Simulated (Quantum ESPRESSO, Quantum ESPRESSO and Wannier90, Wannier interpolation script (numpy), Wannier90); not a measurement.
## 1T MoBrI monolayer: anomalous Hall and Nernst conductivities from Wannier functions

Wanted: a Wannier model of 1T MoBrI monolayer with spin–orbit coupling, checked against the run, and its Hall response.

Program: Quantum ESPRESSO and Wannier90. Level of theory: PBE, plane waves, spinors with spin–orbit coupling; Wannier interpolation. Results are calculated unless marked as measured.

## 1. The structure

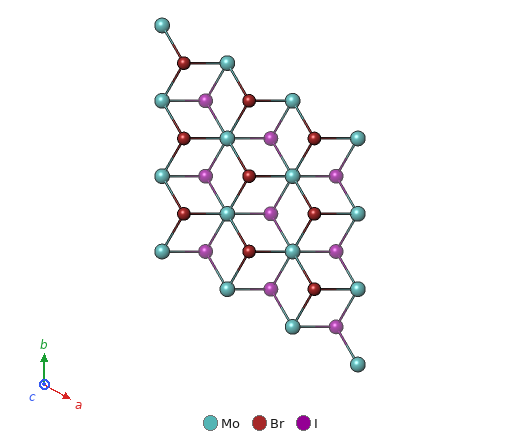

The starting structure, seen from above (molybdenum teal, bromine red, iodine purple). 3×3×1 cells are drawn. Some periodic images of atoms are drawn too.

The cell holds 3 atoms: 1 Mo, 1 Br and 1 I. Cell: a = 3.890 Å, b = 3.890 Å, c = 16.260 Å, α = 90.0°, β = 90.0°, γ = 120.0°. own sheet built from covalent radii, 13 A of vacuum; start for a relaxation. Vacuum lies along c.

 

## 2. Coarse relaxation

The built sheet is only a guess, so atoms and in-plane cell are relaxed first, cheaply: no spin–orbit coupling and a coarse mesh. The height of the cell is held.

relax.in

```
&control
  calculation = 'vc-relax', prefix = 'w', outdir = './tmp', pseudo_dir = './pseudo', forc_conv_thr = 2e-03, etot_conv_thr = 1e-5, nstep = 45
/
&system
  ibrav = 0, nat = 3, ntyp = 3
  ecutwfc = 72
  occupations = 'smearing', smearing = 'fd', degauss = 0.003675
  nspin = 2
  starting_magnetization(1) = 0.214
/
&electrons
  conv_thr = 1e-09, mixing_beta = 0.4, electron_maxstep = 100
/
&ions
/
&cell
  cell_dofree = '2Dxy', press_conv_thr = 2.0
/
CELL_PARAMETERS angstrom
 3.8896200000 0.0000000000 0.0000000000
 -1.9448100000 3.3685100000 0.0000000000
 0.0000000000 0.0000000000 16.2600000000
ATOMIC_SPECIES
 Mo 1.0 Mo.upf
 Br 1.0 Br.upf
 I 1.0 I.upf
ATOMIC_POSITIONS crystal
 Mo 0.0000000000 0.0000000000 0.5065031600
 Br 0.3333333300 0.6666666700 0.5970418200
 I 0.6666666700 0.3333333300 0.3964550300
K_POINTS automatic
 5 5 1 0 0 0
```

Run with:

```
$ OMP_NUM_THREADS=1 mpirun -n 4 pw.x -nk 4 -in relax.in > relax.out
```

What it wrote:

```text
[excerpt: banner, timings and solver notes left out]
Program PWSCF v.7.5 starts
     bravais-lattice index     =            0
     lattice parameter (alat)  =       7.3503  a.u.
     unit-cell volume          =    1437.6798 (a.u.)^3
     number of atoms/cell      =            3
     number of atomic types    =            3
     number of electrons       =        28.00
     number of Kohn-Sham states=           18
[...]
Called by *egterg:
     Called by h_psi:
                                        0.00s GPU  (    1114 calls)
     General routines
     Parallel routines
=------------------------------------------------------------------------------=
   JOB DONE.
=------------------------------------------------------------------------------=
=------------------------------------------------------------------------------=
   JOB DONE.
=------------------------------------------------------------------------------=
[key lines of the parts left out:]
!    total energy              =    -197.87339745 Ry
total magnetization       =     2.00 Bohr mag/cell
the Fermi energy is     1.3704 ev
convergence has been achieved in  16 iterations
```

Wall time 4.2 min (4 MPI ranks of Arm Neoverse N1, shared host).

Over 6 geometries the lattice constant goes from 3.890 to 3.861 Å and the thickness between the outer atoms from 3.26 to 3.16 Å; the total force ends at 0.025 eV/Å.

## 3. Relaxation

A finer mesh and a tighter force limit carry the relaxation on; a new start also renews the basis for the changed cell.

relax.in

```
&control
  calculation = 'vc-relax', prefix = 'w', outdir = './tmp', pseudo_dir = './pseudo', forc_conv_thr = 4e-04, etot_conv_thr = 1e-5, nstep = 45
/
&system
  ibrav = 0, nat = 3, ntyp = 3
  ecutwfc = 72
  occupations = 'smearing', smearing = 'fd', degauss = 0.003675
  nspin = 2
  starting_magnetization(1) = 0.214
/
&electrons
  conv_thr = 1e-09, mixing_beta = 0.4, electron_maxstep = 100
/
&ions
/
&cell
  cell_dofree = '2Dxy', press_conv_thr = 0.5
/
CELL_PARAMETERS angstrom
 3.8605729216 0.0000000000 0.0000000000
 -1.9302864608 3.3433542233 0.0000000000
 0.0000000000 0.0000000000 16.2600000000
ATOMIC_SPECIES
 Mo 1.0 Mo.upf
 Br 1.0 Br.upf
 I 1.0 I.upf
ATOMIC_POSITIONS crystal
 Mo 0.0000000000 0.0000000000 0.5036363492
 Br 0.3333333333 0.6666666667 0.5953419088
 I 0.6666666667 0.3333333333 0.4010217520
K_POINTS automatic
 7 7 1 0 0 0
```

What it wrote:

```text
[excerpt: banner, timings and solver notes left out]
[banner, memory and clock lines left out]
     bravais-lattice index     =            0
     lattice parameter (alat)  =       7.2954  a.u.
     unit-cell volume          =    1416.2871 (a.u.)^3
     number of atoms/cell      =            3
     number of atomic types    =            3
     number of electrons       =        28.00
[...]
-0.00000020  -0.00000000   0.00000000           -0.03       -0.00        0.00
   0.00000000  -0.00000020   0.00000000            0.00       -0.03        0.00
   0.00000000   0.00000000  -0.00000441            0.00        0.00       -0.65
     XML data file, charge density, pseudopotentials, collected wavefunctions
                                        0.00s GPU  (    2081 calls)
                                        0.00s GPU  (    2081 calls)
[key lines of the parts left out:]
!    total energy              =    -197.87454193 Ry
total magnetization       =     2.00 Bohr mag/cell
the Fermi energy is     1.3428 ev
convergence has been achieved in  16 iterations
```

Wall time 7.3 min (4 MPI ranks); 29 min of CPU time.

Over 11 geometries the lattice constant goes from 3.861 to 3.872 Å and the thickness between the outer atoms from 3.16 to 3.15 Å; the total force ends at 0.012 eV/Å.

## 4. SCF on spinors

Without spin–orbit coupling the anomalous Hall conductivity of a collinear magnet vanishes, so the run uses two-component states. It also sets the energy scale for the windows of the Wannier step. With the coupling on, the direction of the moments lowers the symmetry and decides which components may be finite.

Starting order: parallel moments, majority spin along (0.00, 0.00, 1.00).

scf.in

```
&control
  calculation = 'scf', prefix = 'w', outdir = './tmp', pseudo_dir = './pseudo'
/
&system
  ibrav = 0, nat = 3, ntyp = 3
  ecutwfc = 68
  occupations = 'smearing', smearing = 'fd', degauss = 0.003675
  nbnd = 39
  noncolin = .true., lspinorb = .true.
  starting_magnetization(1) = 0.214, angle1(1) = 0.0000, angle2(1) = 0.0000
/
&electrons
  conv_thr = 1e-09, mixing_beta = 0.4, mixing_mode = 'plain', electron_maxstep = 100
/
CELL_PARAMETERS angstrom
 3.87219146 0.00000000 0.00000000
 -1.93609573 3.35341617 0.00000000
 0.00000000 0.00000000 16.26000000
ATOMIC_SPECIES
 Mo 1.0 Mo.upf
 Br 1.0 Br.upf
 I 1.0 I.upf
ATOMIC_POSITIONS crystal
 Mo 0.00000000 0.00000000 0.50303527
 Br 0.33333333 0.66666667 0.59539228
 I 0.66666667 0.33333333 0.40157246
K_POINTS automatic
 6 6 1 0 0 0
```

Run with:

```
$ OMP_NUM_THREADS=1 mpirun -n 4 pw.x -nk 4 -in scf.in > scf.out
```

What it wrote:

```text
[excerpt: banner, timings and solver notes left out]
[banner, memory and clock lines left out]
     bravais-lattice index     =            0
     lattice parameter (alat)  =       7.3174  a.u.
     unit-cell volume          =    1424.8246 (a.u.)^3
     number of atoms/cell      =            3
     number of atomic types    =            3
     number of electrons       =        28.00
     number of Kohn-Sham states=           39
     kinetic-energy cutoff     =      68.0000  Ry
     charge density cutoff     =     272.0000  Ry
     scf convergence threshold =      1.0E-09
     mixing beta               =       0.4000
     number of iterations used =            8  plain     mixing
     Exchange-correlation= PBE
                           (   1   4   3   4   0   0   0)
     Noncollinear calculation with spin-orbit
     celldm(1)=   7.317381  celldm(2)=   0.000000  celldm(3)=   0.000000
     celldm(4)=   0.000000  celldm(5)=   0.000000  celldm(6)=   0.000000
     crystal axes: (cart. coord. in units of alat)
               a(1) = (   1.000000   0.000000   0.000000 )
               a(2) = (  -0.500000   0.866025   0.000000 )
               a(3) = (   0.000000   0.000000   4.199173 )
     reciprocal axes: (cart. coord. in units 2 pi/alat)
               b(1) = (  1.000000  0.577350 -0.000000 )
               b(2) = (  0.000000  1.154701  0.000000 )
               b(3) = (  0.000000 -0.000000  0.238142 )
     PseudoPot. # 1 for Mo read from file:
     ./pseudo/Mo.upf
     Pseudo is Norm-conserving + core correction, Zval = 14.0
     Generated using ONCVPSP code by D. R. Hamann
     PseudoPot. # 2 for Br read from file:
     ./pseudo/Br.upf
     Pseudo is Norm-conserving + core correction, Zval =  7.0
     Generated using ONCVPSP code by D. R. Hamann
     PseudoPot. # 3 for I  read from file:
     ./pseudo/I.upf
     Pseudo is Norm-conserving + core correction, Zval =  7.0
     Generated using ONCVPSP code by D. R. Hamann
     atomic species   valence    mass     pseudopotential
     Mo               14.00     1.00000     Mo( 1.00)
     Br                7.00     1.00000     Br( 1.00)
     I                 7.00     1.00000     I ( 1.00)
      6 Sym. Ops. (no inversion) found
   Cartesian axes
     site n.     atom                  positions (alat units)
         1        Mo     tau(   1) = (   0.0000000   0.0000000   2.1123319  )
[... cut ...]
    -0.0872   0.2075   0.8007   1.2174   1.4529   1.9907   2.2434   2.3606
     2.5642   2.8846   5.1256   5.2390   5.6099   5.7548   6.0254
          k = 0.1667 0.4811 0.0000 ( 13483 PWs)   bands (ev):
   -60.3922 -59.2441 -36.0303 -35.5535 -33.8609 -33.1846 -32.9246 -32.5282
   -15.2291 -15.2073 -12.9244 -12.8980  -5.2406  -5.0562  -4.6349  -4.4894
    -3.9145  -3.7787  -3.5949  -3.4985  -3.4065  -3.2236  -2.8635  -2.7336
    -0.1393   0.5224   0.7143   1.0532   1.9633   2.1374   2.3328   2.7437
     2.9025   3.5091   5.0327   5.3587   5.9121   6.1725   6.4869
          k = 0.3333 0.5774 0.0000 ( 13476 PWs)   bands (ev):
   -60.3918 -59.2438 -36.0327 -35.5540 -33.8651 -33.1861 -32.9242 -32.5328
   -15.1873 -15.1701 -12.8311 -12.8021  -4.8618  -4.7649  -4.7583  -4.5520
    -4.4710  -4.2522  -3.6458  -3.5842  -3.5176  -3.2911  -3.1640  -3.0705
     0.2033   0.5771   0.5853   1.6958   1.8478   2.1231   2.1307   2.7431
     2.7450   3.3256   5.4617   5.8420   6.3118   6.5689   6.8608
          k =-0.1667 0.2887 0.0000 ( 13517 PWs)   bands (ev):
   -60.3931 -59.2451 -36.0229 -35.5518 -33.8482 -33.1797 -32.9262 -32.5149
   -15.3583 -15.3229 -13.1828 -13.1633  -4.7261  -4.6003  -4.4633  -4.3708
    -3.9381  -3.7861  -3.5194  -3.4118  -2.9506  -2.7911  -2.3222  -2.2209
    -0.0985   0.2817   0.7579   1.2406   1.3894   2.0308   2.2527   2.3354
     2.5456   2.9100   5.1312   5.2328   5.6188   5.7531   6.0253
          k =-0.1667 0.4811 0.0000 ( 13483 PWs)   bands (ev):
   -60.3922 -59.2441 -36.0302 -35.5535 -33.8609 -33.1847 -32.9245 -32.5283
   -15.2356 -15.2006 -12.9168 -12.9057  -5.2397  -5.0591  -4.6114  -4.5108
    -3.8840  -3.8142  -3.6072  -3.4725  -3.4223  -3.2218  -2.8968  -2.6989
    -0.1426   0.5223   0.7437   1.0498   1.9560   2.1603   2.3100   2.7397
     2.8933   3.5156   5.0234   5.3633   5.9024   6.1761   6.4727
          k =-0.3333 0.5774 0.0000 ( 13476 PWs)   bands (ev):
   -60.3918 -59.2438 -36.0325 -35.5541 -33.8651 -33.1862 -32.9240 -32.5330
   -15.1971 -15.1599 -12.8189 -12.8144  -4.9084  -4.7409  -4.6844  -4.6076
    -4.4177  -4.3149  -3.6731  -3.5743  -3.4261  -3.3327  -3.2420  -3.0157
     0.1912   0.4603   0.7446   1.6980   1.9655   1.9818   2.1597   2.7029
     2.7459   3.3349   5.4549   5.8419   6.2431   6.6264   6.9193
     the Fermi energy is     1.3374 ev
!    total energy              =    -197.88439850 Ry
     estimated scf accuracy    <          7.5E-10 Ry
     smearing contrib. (-TS)   =      -0.00067763 Ry
     internal energy E=F+TS    =    -197.88372087 Ry
     The total energy is F=E-TS. E is the sum of the following terms:
     one-electron contribution =    -642.84559701 Ry
     hartree contribution      =     323.46945832 Ry
     xc contribution           =     -38.99545295 Ry
     ewald contribution        =     160.48787076 Ry
     total magnetization       =    -0.00     0.00     1.99 Bohr mag/cell
     absolute magnetization    =     2.06 Bohr mag/cell
     convergence has been achieved in  12 iterations
     XML data file, charge density, pseudopotentials, collected wavefunctions
                                        0.00s GPU  (     233 calls)
                                        0.00s GPU  (     233 calls)
```

Elapsed: 2.4 min, on 4 MPI ranks.

This step gave:

| Property | Result |
| --- | --- |
| Fermi energy | 1.337 eV |
| magnetization | 0, 0, 1.99 μB |
| absolute magnetization | 2.06 μB |

Spin moment in the sphere by atom:

```
atom  x (μB)  y (μB)  z (μB)  size
 Mo1    0.00    0.00    1.55  1.55
 Br2    0.00    0.00    0.02  0.02
  I3    0.00    0.00    0.00  0.00
```

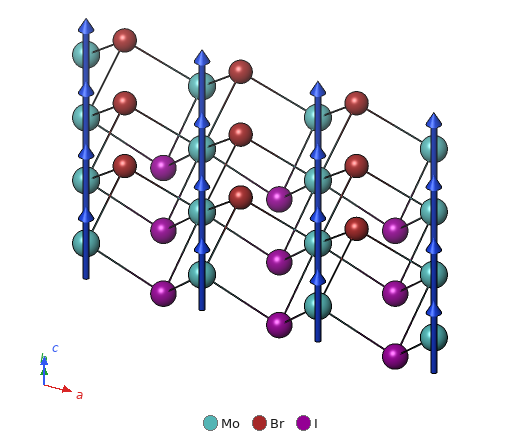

Spin moment in the sphere as arrows, the longest 1.55 μB. 3×3×1 cells are drawn. Some periodic images of atoms are drawn too.

The run ends ferromagnetic, in the typed pattern.

## 5. States along a path

A path that lies mostly off the mesh serves as the test of the interpolation.

bands.in

```
&control
  calculation = 'bands', prefix = 'w', outdir = './tmp', pseudo_dir = './pseudo', verbosity = 'low'
/
&system
  ibrav = 0, nat = 3, ntyp = 3
  ecutwfc = 68
  occupations = 'smearing', smearing = 'fd', degauss = 0.003675
  nbnd = 39
  noncolin = .true., lspinorb = .true.
  starting_magnetization(1) = 0.214, angle1(1) = 0.0000, angle2(1) = 0.0000
/
&electrons
  conv_thr = 1e-09, mixing_beta = 0.4, mixing_mode = 'plain', electron_maxstep = 100, diago_full_acc = .true.
/
CELL_PARAMETERS angstrom
 3.87219146 0.00000000 0.00000000
 -1.93609573 3.35341617 0.00000000
 0.00000000 0.00000000 16.26000000
ATOMIC_SPECIES
 Mo 1.0 Mo.upf
 Br 1.0 Br.upf
 I 1.0 I.upf
ATOMIC_POSITIONS crystal
 Mo 0.00000000 0.00000000 0.50303527
 Br 0.33333333 0.66666667 0.59539228
 I 0.66666667 0.33333333 0.40157246
K_POINTS crystal_b
4
 0.00000000 0.00000000 0.00000000 10
 0.50000000 -0.00000000 0.00000000 10
 0.33333333 0.33333333 0.00000000 10
 0.00000000 0.00000000 0.00000000 10
```

Run with:

```
$ OMP_NUM_THREADS=1 mpirun -n 4 pw.x -nk 4 -in bands.in > bands.out
```

What it wrote:

```text
[excerpt: banner, timings and solver notes left out]
[banner, memory and clock lines left out]
     bravais-lattice index     =            0
     lattice parameter (alat)  =       7.3174  a.u.
     unit-cell volume          =    1424.8246 (a.u.)^3
     number of atoms/cell      =            3
     number of atomic types    =            3
     number of electrons       =        28.00
     number of Kohn-Sham states=           39
     kinetic-energy cutoff     =      68.0000  Ry
     charge density cutoff     =     272.0000  Ry
     Exchange-correlation= PBE
[...]
2.9325   3.1548   3.5475   3.7335   4.6281   4.7135   4.9022
          k = 0.0000 0.0000 0.0000 ( 13581 PWs)   bands (ev):
   -60.3946 -59.2466 -36.0108 -35.5489 -33.8270 -33.1711 -32.9288 -32.4924
   -15.5736 -15.5358 -13.5299 -13.5087  -5.2048  -4.9341  -3.8365  -3.6080
    -3.5754  -3.2890  -2.7930  -2.7706  -1.7333  -1.6992  -1.2797  -1.2050
    -0.2573  -0.2553   0.1335   1.0083   1.0173   1.3635   2.3848   2.6587
     3.0224   3.2343   3.4318   3.6235   4.5184   4.6029   4.8122
     XML data file, pseudopotentials, collected wavefunctions
                                        0.00s GPU  (     591 calls)
                                        0.00s GPU  (     591 calls)
```

Wall time 4.6 min (4 MPI ranks); 19 min of CPU time.

## 6. Non-self-consistent run

This interface needs every point of a uniform mesh, without symmetry, and many empty states for the outer window.

nscf.in

```
&control
  calculation = 'nscf', prefix = 'w', outdir = './tmp', pseudo_dir = './pseudo', verbosity = 'low'
/
&system
  ibrav = 0, nat = 3, ntyp = 3
  ecutwfc = 68
  occupations = 'smearing', smearing = 'fd', degauss = 0.003675
  nbnd = 102
  noncolin = .true., lspinorb = .true.
  starting_magnetization(1) = 0.214, angle1(1) = 0.0000, angle2(1) = 0.0000
  nosym = .true., noinv = .true.
/
&electrons
  conv_thr = 1e-09, mixing_beta = 0.4, mixing_mode = 'plain', electron_maxstep = 100, diago_full_acc = .true.
/
CELL_PARAMETERS angstrom
 3.87219146 0.00000000 0.00000000
 -1.93609573 3.35341617 0.00000000
 0.00000000 0.00000000 16.26000000
ATOMIC_SPECIES
 Mo 1.0 Mo.upf
 Br 1.0 Br.upf
 I 1.0 I.upf
ATOMIC_POSITIONS crystal
 Mo 0.00000000 0.00000000 0.50303527
 Br 0.33333333 0.66666667 0.59539228
 I 0.66666667 0.33333333 0.40157246
K_POINTS crystal
16
 0.0000000000 0.0000000000 0.0000000000 0.06250000
 0.0000000000 0.2500000000 0.0000000000 0.06250000
 0.0000000000 0.5000000000 0.0000000000 0.06250000
 ... (the rest of the uniform mesh)
```

Run with:

```
$ OMP_NUM_THREADS=1 mpirun -n 4 pw.x -nk 4 -in nscf.in > nscf.out
```

What it wrote:

```text
[excerpt: banner, timings and solver notes left out]
[banner, memory and clock lines left out]
     bravais-lattice index     =            0
     lattice parameter (alat)  =       7.3174  a.u.
     unit-cell volume          =    1424.8246 (a.u.)^3
     number of atoms/cell      =            3
     number of atomic types    =            3
     number of electrons       =        28.00
     number of Kohn-Sham states=          102
     kinetic-energy cutoff     =      68.0000  Ry
     charge density cutoff     =     272.0000  Ry
[...]
11.5283  11.5949  11.6642  11.7357  12.0929  12.1726  12.4591  12.6206
    13.7114  13.8002  14.1961  14.3277  14.3364  14.4120  14.6321  14.7860
    15.0936  15.2245  15.2772  15.4090  15.5968  15.7156  15.9432  16.0359
    16.2803  16.3938  16.5473  16.6985  17.0478  17.2007  17.6871  17.8209
    18.0305  18.1489  18.1788  18.3430  19.1789  19.2760
     the Fermi energy is     1.4571 ev
     (compare with:     1.3374 eV, computed in scf)
     XML data file, pseudopotentials, collected wavefunctions
                                        0.00s GPU  (     317 calls)
                                        0.00s GPU  (     317 calls)
```

The job ended after 8.5 min (4 MPI ranks).

## 7. Overlaps, projections and spin matrices

Overlaps between neighbouring points give spreads and the position operator; the spin matrices serve the spin current.

pw2wan.in

```
&inputpp
  outdir = './tmp', prefix = 'w', seedname = 'w'
  write_mmn = .true., write_amn = .true., write_spn = .true., spn_formatted = .true.
/
```

Run with:

```
$ OMP_NUM_THREADS=1 mpirun -n 4 pw2wannier90.x -in pw2wan.in > pw2wannier90.out
```

What it wrote:

```text
[excerpt: banner, timings and solver notes left out]
[banner, memory and clock lines left out]
     Reading nscf_save data
     ./tmp/w.save/
     IMPORTANT: XC functional enforced from input :
     Exchange-correlation= PBE
                           (   1   4   3   4   0   0   0)
     Any further DFT definition will be discarded
     Please, verify this is what you really want
     Reading collected, re-writing distributed wavefunctions
      Spin CASE ( non-collinear )
  Wannier mode is: standalone
  -----------------
  *** Reading nnkp
  -----------------
[...]
0.000000    0.000000    2.112352  2  1  1    1.000000
[... cut ...]
  *** Compute  A projections
  Number of local k points =       16
  AMN calculated
  ---------------
  *** Compute  M
  ---------------
  Number of local k points =       16
  MMN calculated
  ------------------
  *** Compute  Spin
  ------------------
  Number of local k points =       16
  SPIN calculated
  *** Orbital terms are not computed
  *** SHC terms are not computed
  ----------------
  *** Write bands
  ----------------
  *** Plot info is not printed
  *** Parity info is not printed
  ------------
  *** Stop pp
  ------------
     Internal routines:
     Internal routines:
```

Elapsed: 62 s, on 4 MPI ranks; 4.1 min of CPU time.

(Part 1 of 3 ends here.)

[Logs and program files are shortened in this print: banners, set-up blocks, solver, clock and traceback lines can be left out without a mark of their own.]

[Logs are printed without paths, hosts, clocks, repeated set-up lines and the standing remarks that a program may print on its own settings, such as how far it seeks lower states.]

[Hosts, paths, dates, database ids (printed as entryN), source tags and the programs' standing remarks are cut or masked in the printed files.]

[Where a cell is said to come from a database of computed structures, the database is the Materials Project.]

[Lattice constants of own cells that a recipe calls measured were typed without a cited source.]
